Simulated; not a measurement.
# Run report: C2H7FOSi, molecular dynamics (part 1 of 5)

- system: C2H7FOSi
- method: RHF/6-31G*

It belongs to a series of runs on one base structure; here: dynamics from the start. Figures and captions count atoms from 1; the log counts them from 0 in places.

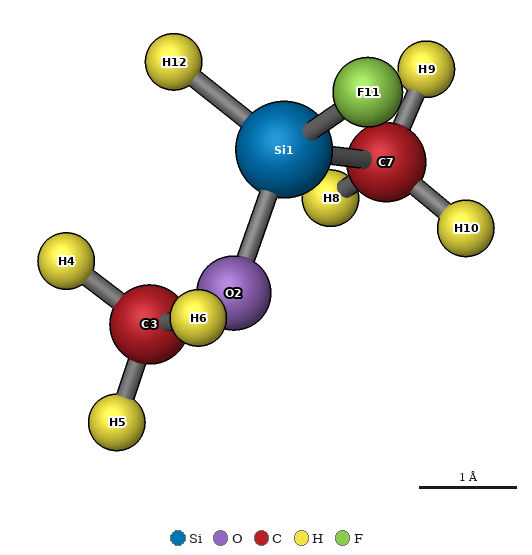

**Figure 1.** The input geometry (ball-and-stick view, seen at a tilt; atoms are numbered from 1 in the order of the input). Bond lengths as drawn: C–H 1.08 to 1.09 Å, C–O 1.40 Å, C–Si 1.86 Å, F–Si 1.60 Å, H–Si 1.47 Å and O–Si 1.63 Å.

Input
```yaml
crystal:
  periodic: [false, false, false]
  atoms:
    - { symbol: Si, position_ang: [0.001602, -0.002401, 0.014124] }
    - { symbol: O, position_ang: [0.019068, -0.25841, 1.620067] }
    - { symbol: C, position_ang: [-1.098891, -0.398579, 2.456755] }
    - { symbol: H, position_ang: [-1.827538, -1.081226, 2.030006] }
    - { symbol: H, position_ang: [-0.764267, -0.796087, 3.404673] }
    - { symbol: H, position_ang: [-1.573718, 0.56111, 2.625235] }
    - { symbol: C, position_ang: [1.754174, 0.006735, -0.605737] }
    - { symbol: H, position_ang: [2.225055, -0.957681, -0.439403] }
    - { symbol: H, position_ang: [1.799522, 0.224494, -1.668723] }
    - { symbol: H, position_ang: [2.341068, 0.756149, -0.083286] }
    - { symbol: F, position_ang: [-0.675861, 1.412952, -0.287472] }
    - { symbol: H, position_ang: [-0.849914, -1.005055, -0.64724] }
basis:
  gaussian: { orbitals: "6-31G*" }
hamiltonian:
  xc: hf
md:
  timestep: 0.5
  n_steps: 150
  ensemble: nvt_nose_hoover
  temperature: 500.0
  initial_velocities: maxwell_boltzmann
  seed: 154712
  nose_hoover: { tau: 300.0, chain_length: 1 }
```

Command:
```bash
dft run input.yaml --threads 1 --pin off --max-ram 2048MiB --backend cpu --events-out ev --progress --plain --runs-dir out
```

Output
```
Engine: dft, aarch64-unknown-linux-gnu
Functional definition: HF
  exchange = exact_x
  correlation = 0
1015 factors; integrals over basis functions are off by at most 4.0e-4 eV
mean field evaluation 1: about -14776.4627 eV, gradient 3.9e1 eV
mean field evaluation 2: about -14776.5367 eV, gradient 3.9e1 eV
mean field evaluation 4: about -14779.6473 eV, gradient 3.5e0 eV
mean field evaluation 8: about -14779.6824 eV, gradient 9.9e-5 eV
mean field -14779.68236460 eV, -543.1433088705 hartree, gradient 1.8e-5 eV, S^2 0.000000; 0 other end points of the search recorded, 0 dependent functions left out
the calculation of the forces begins
reference -14779.68236460 eV, -543.1433088705 hartree; 25, 25 occupied and 68, 68 virtual orbitals, 1015 factors
md step     0: t =     0.00 fs  T =   500.0 K  F+E_penalty+E_count = -14779.68236460 eV  E_kin = 0.646300 eV  conserved = -14779.03606461 eV  (31 SCF iters)
these checks for a lower state are left out or cut short: starts, cluster_reference, orbital_swaps, neighbouring_geometries, increment
1015 factors; integrals over basis functions are off by at most 3.9e-4 eV
mean field evaluation 16: about -14779.6529 eV, gradient 9.6e-4 eV
mean field -14779.65285056 eV, -543.1422242496 hartree, gradient 9.2e-6 eV, S^2 0.000000; 0 other end points of the search recorded, 0 dependent functions left out
the calculation of the forces begins
reference -14779.65285056 eV, -543.1422242496 hartree; 25, 25 occupied and 68, 68 virtual orbitals, 1015 factors
md step     1: t =     0.50 fs  T =   477.4 K  F+E_penalty+E_count = -14779.65285056 eV  E_kin = 0.617101 eV  conserved = -14779.03574959 eV  (32 SCF iters)
[... from here on the SCF iterations and repeated set-up lines of each step are left out, up to the last step ...]
md step     2: t =     1.00 fs  T =   415.9 K  F+E_penalty+E_count = -14779.57175841 eV  E_kin = 0.537548 eV  conserved = -14779.03421034 eV  (32 SCF iters)
md step     3: t =     1.50 fs  T =   334.3 K  F+E_penalty+E_count = -14779.46399525 eV  E_kin = 0.432071 eV  conserved = -14779.03192462 eV  (31 SCF iters)
md step     4: t =     2.00 fs  T =   259.3 K  F+E_penalty+E_count = -14779.36513711 eV  E_kin = 0.335131 eV  conserved = -14779.03000850 eV  (33 SCF iters)
md step     5: t =     2.50 fs  T =   212.8 K  F+E_penalty+E_count = -14779.30456290 eV  E_kin = 0.275053 eV  conserved = -14779.02951365 eV  (25 SCF iters)
md step     6: t =     3.00 fs  T =   200.8 K  F+E_penalty+E_count = -14779.29004640 eV  E_kin = 0.259524 eV  conserved = -14779.03052859 eV  (33 SCF iters)
md step     7: t =     3.50 fs  T =   212.1 K  F+E_penalty+E_count = -14779.30632509 eV  E_kin = 0.274176 eV  conserved = -14779.03215869 eV  (33 SCF iters)
md step     8: t =     4.00 fs  T =   227.9 K  F+E_penalty+E_count = -14779.32799582 eV  E_kin = 0.294621 eV  conserved = -14779.03338839 eV  (32 SCF iters)
md step     9: t =     4.50 fs  T =   232.9 K  F+E_penalty+E_count = -14779.33480284 eV  E_kin = 0.301054 eV  conserved = -14779.03376798 eV  (32 SCF iters)
md step    10: t =     5.00 fs  T =   221.1 K  F+E_penalty+E_count = -14779.31916737 eV  E_kin = 0.285789 eV  conserved = -14779.03340401 eV  (32 SCF iters)
md step    11: t =     5.50 fs  T =   195.5 K  F+E_penalty+E_count = -14779.28534085 eV  E_kin = 0.252751 eV  conserved = -14779.03262230 eV  (32 SCF iters)
md step    12: t =     6.00 fs  T =   164.8 K  F+E_penalty+E_count = -14779.24476124 eV  E_kin = 0.213080 eV  conserved = -14779.03172000 eV  (32 SCF iters)
md step    13: t =     6.50 fs  T =   139.6 K  F+E_penalty+E_count = -14779.21135196 eV  E_kin = 0.180484 eV  conserved = -14779.03091255 eV  (33 SCF iters)
md step    14: t =     7.00 fs  T =   129.6 K  F+E_penalty+E_count = -14779.19786789 eV  E_kin = 0.167550 eV  conserved = -14779.03036926 eV  (25 SCF iters)
md step    15: t =     7.50 fs  T =   141.4 K  F+E_penalty+E_count = -14779.21296745 eV  E_kin = 0.182787 eV  conserved = -14779.03023807 eV  (25 SCF iters)
md step    16: t =     8.00 fs  T =   176.6 K  F+E_penalty+E_count = -14779.25877051 eV  E_kin = 0.228225 eV  conserved = -14779.03061251 eV  (25 SCF iters)
md step    17: t =     8.50 fs  T =   230.6 K  F+E_penalty+E_count = -14779.32941287 eV  E_kin = 0.298018 eV  conserved = -14779.03147437 eV  (25 SCF iters)
md step    18: t =     9.00 fs  T =   293.1 K  F+E_penalty+E_count = -14779.41143002 eV  E_kin = 0.378857 eV  conserved = -14779.03266932 eV  (33 SCF iters)
md step    19: t =     9.50 fs  T =   350.1 K  F+E_penalty+E_count = -14779.48632977 eV  E_kin = 0.452523 eV  conserved = -14779.03392499 eV  (32 SCF iters)
md step    20: t =    10.00 fs  T =   387.1 K  F+E_penalty+E_count = -14779.53506776 eV  E_kin = 0.500335 eV  conserved = -14779.03487706 eV  (33 SCF iters)
md step    21: t =    10.50 fs  T =   393.8 K  F+E_penalty+E_count = -14779.54392256 eV  E_kin = 0.508987 eV  conserved = -14779.03510804 eV  (31 SCF iters)
md step    22: t =    11.00 fs  T =   368.9 K  F+E_penalty+E_count = -14779.51090211 eV  E_kin = 0.476802 eV  conserved = -14779.03430015 eV  (32 SCF iters)
md step    23: t =    11.50 fs  T =   323.2 K  F+E_penalty+E_count = -14779.45008582 eV  E_kin = 0.417743 eV  conserved = -14779.03256878 eV  (32 SCF iters)
md step    24: t =    12.00 fs  T =   277.4 K  F+E_penalty+E_count = -14779.38902363 eV  E_kin = 0.358544 eV  conserved = -14779.03072881 eV  (33 SCF iters)
md step    25: t =    12.50 fs  T =   252.5 K  F+E_penalty+E_count = -14779.35601650 eV  E_kin = 0.326349 eV  conserved = -14779.02993802 eV  (33 SCF iters)
md step    26: t =    13.00 fs  T =   257.4 K  F+E_penalty+E_count = -14779.36308724 eV  E_kin = 0.332658 eV  conserved = -14779.03072136 eV  (33 SCF iters)
md step    27: t =    13.50 fs  T =   283.4 K  F+E_penalty+E_count = -14779.39841874 eV  E_kin = 0.366287 eV  conserved = -14779.03244752 eV  (33 SCF iters)
md step    28: t =    14.00 fs  T =   310.8 K  F+E_penalty+E_count = -14779.43540346 eV  E_kin = 0.401783 eV  conserved = -14779.03396398 eV  (33 SCF iters)
md step    29: t =    14.50 fs  T =   321.4 K  F+E_penalty+E_count = -14779.44963634 eV  E_kin = 0.415462 eV  conserved = -14779.03454704 eV  (32 SCF iters)
md step    30: t =    15.00 fs  T =   306.8 K  F+E_penalty+E_count = -14779.43033635 eV  E_kin = 0.396567 eV  conserved = -14779.03417257 eV  (30 SCF iters)
md step    31: t =    15.50 fs  T =   269.9 K  F+E_penalty+E_count = -14779.38159446 eV  E_kin = 0.348826 eV  conserved = -14779.03319982 eV  (31 SCF iters)
md step    32: t =    16.00 fs  T =   221.1 K  F+E_penalty+E_count = -14779.31742154 eV  E_kin = 0.285854 eV  conserved = -14779.03202410 eV  (31 SCF iters)
md step    33: t =    16.50 fs  T =   174.2 K  F+E_penalty+E_count = -14779.25568622 eV  E_kin = 0.225225 eV  conserved = -14779.03093919 eV  (31 SCF iters)
md step    34: t =    17.00 fs  T =   142.1 K  F+E_penalty+E_count = -14779.21328072 eV  E_kin = 0.183627 eV  conserved = -14779.03014968 eV  (24 SCF iters)
md step    35: t =    17.50 fs  T =   134.1 K  F+E_penalty+E_count = -14779.20260861 eV  E_kin = 0.173310 eV  conserved = -14779.02981036 eV  (25 SCF iters)
md step    36: t =    18.00 fs  T =   154.3 K  F+E_penalty+E_count = -14779.22896533 eV  E_kin = 0.199470 eV  conserved = -14779.03002457 eV  (25 SCF iters)
md step    37: t =    18.50 fs  T =   200.1 K  F+E_penalty+E_count = -14779.28889594 eV  E_kin = 0.258646 eV  conserved = -14779.03080184 eV  (25 SCF iters)
md step    38: t =    19.00 fs  T =   262.0 K  F+E_penalty+E_count = -14779.37013414 eV  E_kin = 0.338694 eV  conserved = -14779.03202206 eV  (33 SCF iters)
md step    39: t =    19.50 fs  T =   325.6 K  F+E_penalty+E_count = -14779.45363367 eV  E_kin = 0.420821 eV  conserved = -14779.03343359 eV  (32 SCF iters)
md step    40: t =    20.00 fs  T =   374.2 K  F+E_penalty+E_count = -14779.51771328 eV  E_kin = 0.483711 eV  conserved = -14779.03467125 eV  (32 SCF iters)
md step    41: t =    20.50 fs  T =   394.1 K  F+E_penalty+E_count = -14779.54395907 eV  E_kin = 0.509388 eV  conserved = -14779.03529344 eV  (32 SCF iters)
md step    42: t =    21.00 fs  T =   379.0 K  F+E_penalty+E_count = -14779.52409130 eV  E_kin = 0.489959 eV  conserved = -14779.03490839 eV  (32 SCF iters)
md step    43: t =    21.50 fs  T =   335.0 K  F+E_penalty+E_count = -14779.46562184 eV  E_kin = 0.432990 eV  conserved = -14779.03345841 eV  (32 SCF iters)
md step    44: t =    22.00 fs  T =   279.6 K  F+E_penalty+E_count = -14779.39201331 eV  E_kin = 0.361364 eV  conserved = -14779.03152027 eV  (33 SCF iters)
md step    45: t =    22.50 fs  T =   235.3 K  F+E_penalty+E_count = -14779.33342767 eV  E_kin = 0.304177 eV  conserved = -14779.03015957 eV  (33 SCF iters)
md step    46: t =    23.00 fs  T =   217.9 K  F+E_penalty+E_count = -14779.31082075 eV  E_kin = 0.281614 eV  conserved = -14779.03014977 eV  (25 SCF iters)
md step    47: t =    23.50 fs  T =   227.7 K  F+E_penalty+E_count = -14779.32465085 eV  E_kin = 0.294337 eV  conserved = -14779.03129226 eV  (33 SCF iters)
md step    48: t =    24.00 fs  T =   252.1 K  F+E_penalty+E_count = -14779.35758077 eV  E_kin = 0.325905 eV  conserved = -14779.03269176 eV  (32 SCF iters)
md step    49: t =    24.50 fs  T =   274.6 K  F+E_penalty+E_count = -14779.38748865 eV  E_kin = 0.354962 eV  conserved = -14779.03358557 eV  (32 SCF iters)
md step    50: t =    25.00 fs  T =   283.6 K  F+E_penalty+E_count = -14779.39919099 eV  E_kin = 0.366534 eV  conserved = -14779.03376222 eV  (32 SCF iters)
md step    51: t =    25.50 fs  T =   275.5 K  F+E_penalty+E_count = -14779.38840284 eV  E_kin = 0.356161 eV  conserved = -14779.03339478 eV  (31 SCF iters)
md step    52: t =    26.00 fs  T =   253.9 K  F+E_penalty+E_count = -14779.35971024 eV  E_kin = 0.328172 eV  conserved = -14779.03273655 eV  (30 SCF iters)
md step    53: t =    26.50 fs  T =   226.0 K  F+E_penalty+E_count = -14779.32284341 eV  E_kin = 0.292107 eV  conserved = -14779.03197647 eV  (31 SCF iters)
md step    54: t =    27.00 fs  T =   200.8 K  F+E_penalty+E_count = -14779.28955749 eV  E_kin = 0.259581 eV  conserved = -14779.03125552 eV  (32 SCF iters)
md step    55: t =    27.50 fs  T =   187.0 K  F+E_penalty+E_count = -14779.27112392 eV  E_kin = 0.241712 eV  conserved = -14779.03072606 eV  (31 SCF iters)
md step    56: t =    28.00 fs  T =   190.7 K  F+E_penalty+E_count = -14779.27573576 eV  E_kin = 0.246527 eV  conserved = -14779.03055881 eV  (25 SCF iters)
md step    57: t =    28.50 fs  T =   213.8 K  F+E_penalty+E_count = -14779.30581128 eV  E_kin = 0.276322 eV  conserved = -14779.03087820 eV  (32 SCF iters)
md step    58: t =    29.00 fs  T =   252.1 K  F+E_penalty+E_count = -14779.35614222 eV  E_kin = 0.325891 eV  conserved = -14779.03168614 eV  (32 SCF iters)
md step    59: t =    29.50 fs  T =   296.0 K  F+E_penalty+E_count = -14779.41400606 eV  E_kin = 0.382662 eV  conserved = -14779.03283361 eV  (32 SCF iters)
md step    60: t =    30.00 fs  T =   332.0 K  F+E_penalty+E_count = -14779.46167606 eV  E_kin = 0.429193 eV  conserved = -14779.03403672 eV  (32 SCF iters)
md step    61: t =    30.50 fs  T =   346.4 K  F+E_penalty+E_count = -14779.48108841 eV  E_kin = 0.447816 eV  conserved = -14779.03489620 eV  (32 SCF iters)
md step    62: t =    31.00 fs  T =   330.3 K  F+E_penalty+E_count = -14779.46024256 eV  E_kin = 0.426992 eV  conserved = -14779.03494447 eV  (32 SCF iters)
md step    63: t =    31.50 fs  T =   284.8 K  F+E_penalty+E_count = -14779.40027354 eV  E_kin = 0.368179 eV  conserved = -14779.03385344 eV  (33 SCF iters)
md step    64: t =    32.00 fs  T =   224.2 K  F+E_penalty+E_count = -14779.31977735 eV  E_kin = 0.289747 eV  conserved = -14779.03184296 eV  (32 SCF iters)
md step    65: t =    32.50 fs  T =   172.1 K  F+E_penalty+E_count = -14779.25055471 eV  E_kin = 0.222495 eV  conserved = -14779.02991546 eV  (33 SCF iters)
md step    66: t =    33.00 fs  T =   150.7 K  F+E_penalty+E_count = -14779.22220327 eV  E_kin = 0.194792 eV  conserved = -14779.02930363 eV  (25 SCF iters)
md step    67: t =    33.50 fs  T =   166.8 K  F+E_penalty+E_count = -14779.24409064 eV  E_kin = 0.215645 eV  conserved = -14779.03037386 eV  (25 SCF iters)
md step    68: t =    34.00 fs  T =   208.7 K  F+E_penalty+E_count = -14779.30003287 eV  E_kin = 0.269715 eV  conserved = -14779.03228979 eV  (33 SCF iters)
md step    69: t =    34.50 fs  T =   254.1 K  F+E_penalty+E_count = -14779.36030057 eV  E_kin = 0.328453 eV  conserved = -14779.03387406 eV  (33 SCF iters)
md step    70: t =    35.00 fs  T =   283.7 K  F+E_penalty+E_count = -14779.39917521 eV  E_kin = 0.366759 eV  conserved = -14779.03450685 eV  (31 SCF iters)
md step    71: t =    35.50 fs  T =   288.5 K  F+E_penalty+E_count = -14779.40504185 eV  E_kin = 0.372977 eV  conserved = -14779.03422544 eV  (31 SCF iters)
md step    72: t =    36.00 fs  T =   270.4 K  F+E_penalty+E_count = -14779.38071343 eV  E_kin = 0.349582 eV  conserved = -14779.03336063 eV  (31 SCF iters)
md step    73: t =    36.50 fs  T =   238.9 K  F+E_penalty+E_count = -14779.33876266 eV  E_kin = 0.308802 eV  conserved = -14779.03225289 eV  (31 SCF iters)
md step    74: t =    37.00 fs  T =   206.8 K  F+E_penalty+E_count = -14779.29615570 eV  E_kin = 0.267322 eV  conserved = -14779.03118246 eV  (32 SCF iters)
md step    75: t =    37.50 fs  T =   186.9 K  F+E_penalty+E_count = -14779.26957728 eV  E_kin = 0.241582 eV  conserved = -14779.03039502 eV  (32 SCF iters)
md step    76: t =    38.00 fs  T =   188.5 K  F+E_penalty+E_count = -14779.27132835 eV  E_kin = 0.243674 eV  conserved = -14779.03010327 eV  (25 SCF iters)
md step    77: t =    38.50 fs  T =   215.1 K  F+E_penalty+E_count = -14779.30590861 eV  E_kin = 0.277982 eV  conserved = -14779.03042947 eV  (25 SCF iters)
md step    78: t =    39.00 fs  T =   262.5 K  F+E_penalty+E_count = -14779.36813756 eV  E_kin = 0.339361 eV  conserved = -14779.03134342 eV  (33 SCF iters)
md step    79: t =    39.50 fs  T =   320.0 K  F+E_penalty+E_count = -14779.44370216 eV  E_kin = 0.413695 eV  conserved = -14779.03265444 eV  (32 SCF iters)
md step    80: t =    40.00 fs  T =   372.1 K  F+E_penalty+E_count = -14779.51224843 eV  E_kin = 0.480940 eV  conserved = -14779.03405093 eV  (32 SCF iters)
md step    81: t =    40.50 fs  T =   402.4 K  F+E_penalty+E_count = -14779.55244837 eV  E_kin = 0.520164 eV  conserved = -14779.03513425 eV  (32 SCF iters)
md step    82: t =    41.00 fs  T =   399.1 K  F+E_penalty+E_count = -14779.54842355 eV  E_kin = 0.515930 eV  conserved = -14779.03545588 eV  (32 SCF iters)
md step    83: t =    41.50 fs  T =   359.8 K  F+E_penalty+E_count = -14779.49666117 eV  E_kin = 0.465061 eV  conserved = -14779.03466868 eV  (32 SCF iters)
md step    84: t =    42.00 fs  T =   294.9 K  F+E_penalty+E_count = -14779.41083949 eV  E_kin = 0.381138 eV  conserved = -14779.03286318 eV  (32 SCF iters)
md step    85: t =    42.50 fs  T =   225.9 K  F+E_penalty+E_count = -14779.31965893 eV  E_kin = 0.292063 eV  conserved = -14779.03083200 eV  (33 SCF iters)
md step    86: t =    43.00 fs  T =   176.4 K  F+E_penalty+E_count = -14779.25446014 eV  E_kin = 0.228027 eV  conserved = -14779.02972711 eV  (25 SCF iters)
md step    87: t =    43.50 fs  T =   158.9 K  F+E_penalty+E_count = -14779.23220588 eV  E_kin = 0.205428 eV  conserved = -14779.03012163 eV  (25 SCF iters)
md step    88: t =    44.00 fs  T =   169.4 K  F+E_penalty+E_count = -14779.24709335 eV  E_kin = 0.218975 eV  conserved = -14779.03151066 eV  (33 SCF iters)
md step    89: t =    44.50 fs  T =   192.0 K  F+E_penalty+E_count = -14779.27768362 eV  E_kin = 0.248242 eV  conserved = -14779.03288979 eV  (32 SCF iters)
md step    90: t =    45.00 fs  T =   210.1 K  F+E_penalty+E_count = -14779.30171084 eV  E_kin = 0.271618 eV  conserved = -14779.03360257 eV  (31 SCF iters)
md step    91: t =    45.50 fs  T =   213.9 K  F+E_penalty+E_count = -14779.30650394 eV  E_kin = 0.276512 eV  conserved = -14779.03356852 eV  (32 SCF iters)
md step    92: t =    46.00 fs  T =   202.4 K  F+E_penalty+E_count = -14779.29104734 eV  E_kin = 0.261676 eV  conserved = -14779.03301319 eV  (32 SCF iters)
md step    93: t =    46.50 fs  T =   181.4 K  F+E_penalty+E_count = -14779.26302413 eV  E_kin = 0.234531 eV  conserved = -14779.03219723 eV  (31 SCF iters)
md step    94: t =    47.00 fs  T =   160.3 K  F+E_penalty+E_count = -14779.23480307 eV  E_kin = 0.207227 eV  conserved = -14779.03133582 eV  (32 SCF iters)
md step    95: t =    47.50 fs  T =   149.3 K  F+E_penalty+E_count = -14779.21981024 eV  E_kin = 0.192985 eV  conserved = -14779.03063590 eV  (33 SCF iters)
md step    96: t =    48.00 fs  T =   156.7 K  F+E_penalty+E_count = -14779.22901849 eV  E_kin = 0.202567 eV  conserved = -14779.03031287 eV  (25 SCF iters)
md step    97: t =    48.50 fs  T =   186.3 K  F+E_penalty+E_count = -14779.26747466 eV  E_kin = 0.240870 eV  conserved = -14779.03052527 eV  (25 SCF iters)
md step    98: t =    49.00 fs  T =   235.6 K  F+E_penalty+E_count = -14779.33186086 eV  E_kin = 0.304572 eV  conserved = -14779.03128184 eV  (33 SCF iters)
md step    99: t =    49.50 fs  T =   295.6 K  F+E_penalty+E_count = -14779.41041469 eV  E_kin = 0.382081 eV  conserved = -14779.03241953 eV  (32 SCF iters)
md step   100: t =    50.00 fs  T =   352.8 K  F+E_penalty+E_count = -14779.48549897 eV  E_kin = 0.456024 eV  conserved = -14779.03367451 eV  (32 SCF iters)
md step   101: t =    50.50 fs  T =   392.6 K  F+E_penalty+E_count = -14779.53785172 eV  E_kin = 0.507438 eV  conserved = -14779.03474493 eV  (31 SCF iters)
```

Time and hardware: the run behind this (12 atoms in its input) took 5.2 min of wall time on one thread of Arm Neoverse V1, with a peak memory of 0.17 GiB. The host was shared, and the program was a development build.
